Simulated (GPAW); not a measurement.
# Property calculation, with input and output: PO

The run: property calculation of PO (Phosphorus monoxide), multiplicity 2, SMILES O=[P]. Method and program: optPBE-vdW/dzp, UKS, scalar-relativistic datasets (GPAW 26.7.0).

The geometry comes from this level: GFN2-xTB.

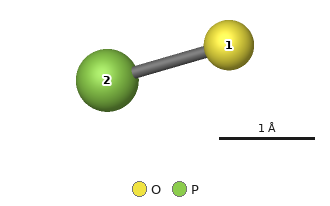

The structure as given in the input (ball-and-stick view, seen at a tilt; atoms are numbered from 1 in the order of the input). Bond lengths as drawn: O–P 1.46 Å.

## Input (sp.py)
```python
import numpy as np
from ase.io import read
from ase.units import Debye
from gpaw import GPAW

# Geometry
atoms = read('op.xyz')
atoms.set_cell([11.0, 11.0, 11.0])
atoms.center()
atoms.set_initial_magnetic_moments([1 / len(atoms)] * len(atoms))

# Calculator
calc = GPAW(mode='lcao',
            basis='dzp',
            h=0.2,
            xc={'name': 'optPBE-vdW', 'backend': 'libvdwxc'},
            occupations={'name': 'fermi-dirac', 'width': 0.02, 'fixmagmom': True},
            maxiter=100,
            symmetry='off',
            txt='-')
atoms.calc = calc

energy = atoms.get_potential_energy()
print(f'Energy: {energy:.5f} eV')
forces = atoms.get_forces()
print('Forces (eV/Ang)')
for symbol, f in zip(atoms.symbols, forces):
    print(f'{symbol:2} {f[0]:9.4f} {f[1]:9.4f} {f[2]:9.4f}')
dipole = atoms.get_dipole_moment() / Debye
print(f'Dipole                  {np.linalg.norm(dipole):.3f} D')
print('Moments:', atoms.get_magnetic_moments().round(3))
```

## File op.xyz
```
2

O      0.000000     0.000000     0.000000
P      0.000000     0.000000     1.455090
```

Machine: 1 thread of Arm Neoverse V1, 24 GiB of memory available, shared host.

Launch command:
```bash
OMP_NUM_THREADS=1 python sp.py
```

## Log
```
__  _  _
 | _ |_)|_||  |
 |__||  | ||/\| - 26.7.0

units:  Angstrom and eV
cores:  1
OpenMP: False

Versions:
  Python: 3.12.14
  ASE:    3.29.0
  Numpy:  2.5.5
  Scipy:  1.18.1
  Libxc:  7.0.0

        _gpaw.cpython-312-aarch64-linux-gnu.so

Input parameters:
  mode=LCAO(),
  basis={'default': 'dzp'},
  h=0.2,
  maxiter=100,
  occupations=Occupations(name='fermi-dirac', width=0.02, fixmagmom=True),
  symmetry=Symmetry(point_group=False, time_reversal=False),
  xc=XC(name='optPBE-vdW', backend='libvdwxc')
        .--------------------------.
       /|                          |
      / |                          |
     /  |                          |
    /   |                          |
   /    |                          |
  /     |                          |
 *      |                          |
 |      |                          |
 |      |                          |
 |      |         P                |
 |      |         O                |
 |      |                          |
 |      |                          |
 |      .--------------------------.
 |     /                          /
 |    /                          /
 |   /                          /
 |  /                          /
 | /                          /
 |/                          /
 *--------------------------*

Atoms  # Å, Bohr magnetons
|   | symbol |        x |        y |        z |    initial magnetic moments |
|---|--------|----------|----------|----------|-----------------------------|
| 0 |      O | 5.500000 | 5.500000 | 4.772455 | ( 0.0000,  0.0000,  0.5000) |
| 1 |      P | 5.500000 | 5.500000 | 6.227545 | ( 0.0000,  0.0000,  0.5000) |

Unit cell  # Å
| periodic |         x |         y |         z |   lengths |    angles |
|----------|-----------|-----------|-----------|-----------|-----------|
|       no | 11.000000 |  0.000000 |  0.000000 | 11.000000 | 90.000000 |
|       no |  0.000000 | 11.000000 |  0.000000 | 11.000000 | 90.000000 |
|       no |  0.000000 |  0.000000 | 11.000000 | 11.000000 | 90.000000 |

Number of symmetries: 1
Symmetry operations  # r_c * U_cc + t_c -> r_c
|   | kind |            matrix            |
|---|------|------------------------------|
| 0 |  E   |  1, 0, 0,  0, 1, 0,  0, 0, 1 |

BZ-sampling:
  Number of BZ points: 1
  Number of IBZ points: 1

  Monkhorst-Pack size: [1, 1, 1]
  Monkhorst-Pack shift: [0, 0, 0]

K-points  # in reciprocal-cell coordinates
|   |                                coordinates |     weight |
|---|--------------------------------------------|------------|
| 0 | (  0.00000000,   0.00000000,   0.00000000) | 1.00000000 |

basis functions: 26
Spin-components: 2 (collinear spins)
Bands:           8
Projectors:      10
Spin-degeneracy: 1
Datatype:        <class 'float'>

  Storage: CPU
  Wave functions: 3_328 bytes (3_328 per core)

Parallelization:
  kpt:    1
  domain: 1
  band:   1

Density:
  Valence electrons: 11.0
  Components: 2
  Grid points: [56 56 56]
  Charge: 0.0  # |e|

Potential:
  Grid points: [56 56 56]

species:
  O:
    name:    Oxygen
    Z:       8.0
    valence: 6
    core:    2
    charge:  0.0  # [|e|]
    file:    O.PBE.gz
    compensation charges:
      type: gauss
      rc: 0.21  # [Å]
      lmax: 2
    cutoffs:
      filter: 1.17  # [Å]
      core: 0.83  # [Å]
    projectors
    | kind |    occ | energy [eV] | rcut [Å] |
    |------|--------|-------------|----------|
    |   2s |  2.000 |     -23.961 |    0.688 |
    |   2p |  4.000 |      -9.029 |    0.598 |
    |    s |        |       3.251 |    0.688 |
    |    p |        |      18.182 |    0.598 |
    |    d |        |       0.000 |    0.619 |

    LCAO basis set for O:
      Name: dzp
      File: O.dzp.basis.gz
      Number of radial functions: 5
      Number of spherical harmonics: 13
        l=0, rc=4.3438 Bohr: 2s-sz confined orbital
        l=1, rc=5.3906 Bohr: 2p-sz confined orbital
        l=0, rc=2.2969 Bohr: 2s-dz split-valence wave
        l=1, rc=2.8906 Bohr: 2p-dz split-valence wave
        l=2, rc=5.3906 Bohr: d-type Gaussian polarization
      Number of RI-basis functions 0

  P:
    name:    Phosphorus
    Z:       15.0
    valence: 5
    core:    10
    charge:  0.0  # [|e|]
    file:    P.PBE.gz
    compensation charges:
      type: gauss
      rc: 0.30  # [Å]
      lmax: 2
    cutoffs:
      filter: 1.69  # [Å]
      core: 1.81  # [Å]
    projectors
    | kind |    occ | energy [eV] | rcut [Å] |
    |------|--------|-------------|----------|
    |   3s |  2.000 |     -13.968 |    0.953 |
    |   3p |  3.000 |      -5.506 |    0.953 |
    |    s |        |      13.244 |    0.953 |
    |    p |        |      21.705 |    0.953 |
    |    d |        |       0.000 |    0.953 |

    LCAO basis set for P:
      Name: dzp
      File: P.dzp.basis.gz
      Number of radial functions: 5
      Number of spherical harmonics: 13
        l=0, rc=6.0938 Bohr: 3s-sz confined orbital
        l=1, rc=7.7031 Bohr: 3p-sz confined orbital
        l=0, rc=3.4375 Bohr: 3s-dz split-valence wave
        l=1, rc=4.4688 Bohr: 3p-dz split-valence wave
        l=2, rc=7.7031 Bohr: d-type Gaussian polarization
      Number of RI-basis functions 0

Reference energy: -11343.765960  # eV

eigensolver:
  <gpaw.new.lcao.eigensolver.LCAOEigensolver object at 0xf9fdcf337ad0>
density mixing:
  MSR1-Mixer
  Pratt-step length: 0.05
  Maximum mixing coefficient: 0.75
  Old densities: 10
  SVD Regularization: 0.005
  Good broyden scale: 1.0
  Trust region scale: 1.0
  Backstep threshold: 4.0
  History deletion threshold: 6.0
  Fourier metric: weight=20.0, sigma=0.015

occupation numbers:
  Fixed magnetic moment: 1.000
  Fermi-Dirac:
    width: 0.0200  # eV

FastPoissonSolver using
    Stencil: 6*3+1=19 point O(h^6) finite-difference Laplacian
    FFT axes: []
    FST axes: [np.int64(0), np.int64(1), np.int64(2)]

xc functional:
  name: vdW-optPBE with libvdwxc
  Mode: serial
  Semilocal: GGA_X_OPTPBE_VDW+LDA_C_PW with 2 nearest neighbor stencil
  Corresponding non-local functional: vdW-DF
  Local blocksize: 112 x 112 x 112
  PAW datasets: PBE
interpolation: tri-quintic # 5. degree polynomial

        .--------------------------.
       /|                          |
      / |                          |
     /  |                          |
    /   |                          |
   /    |                          |
  /     |                          |
 *      |                          |
 |      |                          |
 |      |                          |
 |      |         P                |
 |      |         O                |
 |      |                          |
 |      |                          |
 |      .--------------------------.
 |     /                          /
 |    /                          /
 |   /                          /
 |  /                          /
 | /                          /
 |/                          /
 *--------------------------*

Atoms  # Å, Bohr magnetons
|   | symbol |        x |        y |        z |    initial magnetic moments |
|---|--------|----------|----------|----------|-----------------------------|
| 0 |      O | 5.500000 | 5.500000 | 4.772455 | ( 0.0000,  0.0000,  0.5000) |
| 1 |      P | 5.500000 | 5.500000 | 6.227545 | ( 0.0000,  0.0000,  0.5000) |

Unit cell  # Å
| periodic |         x |         y |         z |   lengths |    angles |
|----------|-----------|-----------|-----------|-----------|-----------|
|       no | 11.000000 |  0.000000 |  0.000000 | 11.000000 | 90.000000 |
|       no |  0.000000 | 11.000000 |  0.000000 | 11.000000 | 90.000000 |
|       no |  0.000000 |  0.000000 | 11.000000 | 11.000000 | 90.000000 |

Number of symmetries: 1
Symmetry operations  # r_c * U_cc + t_c -> r_c
|   | kind |            matrix            |
|---|------|------------------------------|
| 0 |  E   |  1, 0, 0,  0, 1, 0,  0, 0, 1 |

BZ-sampling:
  Number of BZ points: 1
  Number of IBZ points: 1

  Monkhorst-Pack size: [1, 1, 1]
  Monkhorst-Pack shift: [0, 0, 0]

K-points  # in reciprocal-cell coordinates
|   |                                coordinates |     weight |
|---|--------------------------------------------|------------|
| 0 | (  0.00000000,   0.00000000,   0.00000000) | 1.00000000 |

basis functions: 26
Spin-components: 2 (collinear spins)
Bands:           8
Projectors:      10
Spin-degeneracy: 1
Datatype:        <class 'float'>

  Storage: CPU
  Wave functions: 3_328 bytes (3_328 per core)

Parallelization:
  kpt:    1
  domain: 1
  band:   1

Density:
  Valence electrons: 11.0
  Components: 2
  Grid points: [56 56 56]
  Charge: 0.0  # |e|

Potential:
  Grid points: [56 56 56]

species:
  O:
    name:    Oxygen
    Z:       8.0
    valence: 6
    core:    2
    charge:  0.0  # [|e|]
    file:    O.PBE.gz
    compensation charges:
      type: gauss
      rc: 0.21  # [Å]
      lmax: 2
    cutoffs:
      filter: 1.17  # [Å]
      core: 0.83  # [Å]
    projectors
    | kind |    occ | energy [eV] | rcut [Å] |
    |------|--------|-------------|----------|
    |   2s |  2.000 |     -23.961 |    0.688 |
    |   2p |  4.000 |      -9.029 |    0.598 |
    |    s |        |       3.251 |    0.688 |
    |    p |        |      18.182 |    0.598 |
    |    d |        |       0.000 |    0.619 |

    LCAO basis set for O:
      Name: dzp
      File: O.dzp.basis.gz
      Number of radial functions: 5
      Number of spherical harmonics: 13
        l=0, rc=4.3438 Bohr: 2s-sz confined orbital
        l=1, rc=5.3906 Bohr: 2p-sz confined orbital
        l=0, rc=2.2969 Bohr: 2s-dz split-valence wave
        l=1, rc=2.8906 Bohr: 2p-dz split-valence wave
        l=2, rc=5.3906 Bohr: d-type Gaussian polarization
      Number of RI-basis functions 0

  P:
    name:    Phosphorus
    Z:       15.0
    valence: 5
    core:    10
    charge:  0.0  # [|e|]
    file:    P.PBE.gz
    compensation charges:
      type: gauss
      rc: 0.30  # [Å]
      lmax: 2
    cutoffs:
      filter: 1.69  # [Å]
      core: 1.81  # [Å]
    projectors
    | kind |    occ | energy [eV] | rcut [Å] |
    |------|--------|-------------|----------|
    |   3s |  2.000 |     -13.968 |    0.953 |
    |   3p |  3.000 |      -5.506 |    0.953 |
    |    s |        |      13.244 |    0.953 |
    |    p |        |      21.705 |    0.953 |
    |    d |        |       0.000 |    0.953 |

    LCAO basis set for P:
      Name: dzp
      File: P.dzp.basis.gz
      Number of radial functions: 5
      Number of spherical harmonics: 13
        l=0, rc=6.0938 Bohr: 3s-sz confined orbital
        l=1, rc=7.7031 Bohr: 3p-sz confined orbital
        l=0, rc=3.4375 Bohr: 3s-dz split-valence wave
        l=1, rc=4.4688 Bohr: 3p-dz split-valence wave
        l=2, rc=7.7031 Bohr: d-type Gaussian polarization
      Number of RI-basis functions 0

Reference energy: -11343.765960  # eV

eigensolver:
  <gpaw.new.lcao.eigensolver.LCAOEigensolver object at 0xf9fdc5238c80>
density mixing:
  MSR1-Mixer
  Pratt-step length: 0.05
  Maximum mixing coefficient: 0.75
  Old densities: 10
  SVD Regularization: 0.005
  Good broyden scale: 1.0
  Trust region scale: 1.0
  Backstep threshold: 4.0
  History deletion threshold: 6.0
  Fourier metric: weight=20.0, sigma=0.015

occupation numbers:
  Fixed magnetic moment: 1.000
  Fermi-Dirac:
    width: 0.0200  # eV

FastPoissonSolver using
    Stencil: 6*3+1=19 point O(h^6) finite-difference Laplacian
    FFT axes: []
    FST axes: [np.int64(0), np.int64(1), np.int64(2)]

xc functional:
  name: vdW-optPBE with libvdwxc
  Mode: serial
  Semilocal: GGA_X_OPTPBE_VDW+LDA_C_PW with 2 nearest neighbor stencil
  Corresponding non-local functional: vdW-DF
  Local blocksize: 112 x 112 x 112
  PAW datasets: PBE
interpolation: tri-quintic # 5. degree polynomial

Initialization done in: 7.517 s

convergence criteria:
- Maximum [total energy] change in last 3 cyles: 0.0005 eV / valence electron
- Maximum integral of absolute [dens]ity change: 0.0001 electrons / valence electron
- Maximum integral of absolute [eigenst]ate change: 4e-08 eV^2 / valence electron
maximum number of iterations: 100

SCF iterations
|iter     |     time |      energy | eigst |  dens |  magmom |
|---------|----------|-------------|-------|-------|---------|
|iter:   1| 00:00:07 |  -21.776968 |      c|       |  +0.9986|
|iter:   2| 00:00:10 |  -21.309567 |      c| -0.64 |  +0.9987|
|iter:   3| 00:00:13 |  -20.524888 |      c| -0.70 |  +0.9993|
|iter:   4| 00:00:15 |  -20.511100 |      c| -1.17 |  +0.9995|
|iter:   5| 00:00:18 |  -20.527631 |      c| -1.33 |  +1.0000|
|iter:   6| 00:00:21 |  -20.525227 |      c| -2.04 |  +1.0000|
|iter:   7| 00:00:24 |  -20.525368c|      c| -2.49 |  +1.0000|
|iter:   8| 00:00:27 |  -20.525404c|      c| -2.92 |  +1.0000|
|iter:   9| 00:00:29 |  -20.525406c|      c| -3.41 |  +1.0000|
|iter:  10| 00:00:32 |  -20.525406c|      c| -4.09c|  +1.0000|

Converged in 10 steps
SCF loop duration: 25.057 s (2.506 s/step)
Energy contributions relative to reference atoms: (reference = -11343.765960)

Energy contributions:
  Kinetic:          19.770145
  Coulomb:         -18.044467
  Zero:              0.261204
  External:          0.000000
  Xc:              -22.498425
  Entropy:          -0.027726
  Spinorbit:         0.000000
  ----------------------------
  Free energy:     -20.539269
  Extrapolated:    -20.525406

dipole moment: (0.000000, 0.000000, 0.366731)  # |e|*Ang

Total magnetic moment: (0.000000, 0.000000, 1.000008)

Local magnetic moments
|        x |        y |        z |
|----------|----------|----------|
| 0.000000 | 0.000000 | 0.155130 |  # O    0
| 0.000000 | 0.000000 | 0.267743 |  # P    1

Fermi levels: -3.930, -3.900
Eigenvalues  # (at kpt = [0.000, 0.000, 0.000])
| band index |      eig [eV] | occ [0-1] |      eig [eV] | occ [0-1] |
|------------|---------------|-----------|---------------|-----------|
|          0 |       -25.607 |     1.000 |       -25.281 |     1.000 |
|          1 |       -13.348 |     1.000 |       -12.689 |     1.000 |
|          2 |        -9.531 |     1.000 |        -9.038 |     1.000 |
|          3 |        -9.531 |     1.000 |        -9.038 |     1.000 |
|          4 |        -9.057 |     1.000 |        -8.627 |     1.000 |
|          5 |        -3.930 |     0.500 |        -3.059 |     0.000 |
|          6 |        -3.930 |     0.500 |        -3.059 |     0.000 |
|          7 |         0.884 |     0.000 |         1.211 |     0.000 |

Gap: 0.000 eV
Transition (v -> c):
  (s=0, k=0, n=5, [0.00, 0.00, 0.00]) -> (s=0, k=0, n=6, [0.00, 0.00, 0.00])
No difference between direct/indirect transitions
vacuum-level: 0.000  # V
Energy: -20.52541 eV

Forces  # eV/Ang
|        x |        y |        z |
|----------|----------|----------|
| -0.00000 | -0.00000 | -4.53460 |  # O    0
|  0.00000 |  0.00000 |  4.51545 |  # P    1

Force computation time: 0.086  # s
Forces (eV/Ang)
O    -0.0000   -0.0000   -4.5346
P     0.0000    0.0000    4.5155
Dipole                  1.761 D
Moments: [0.155 0.268]
```

## Summary

| quantity | value |
| --- | --- |
| outcome | converged |
| energy relative to the program's reference atoms | −20.5254 eV |
| basis functions | 26 |
| largest force | 4.535 eV/Å |
| dipole moment | 1.76 D |
| wall time | 33 s |
| peak memory | 1.3 GiB |

Further notes kept with the run: fractional occupations.
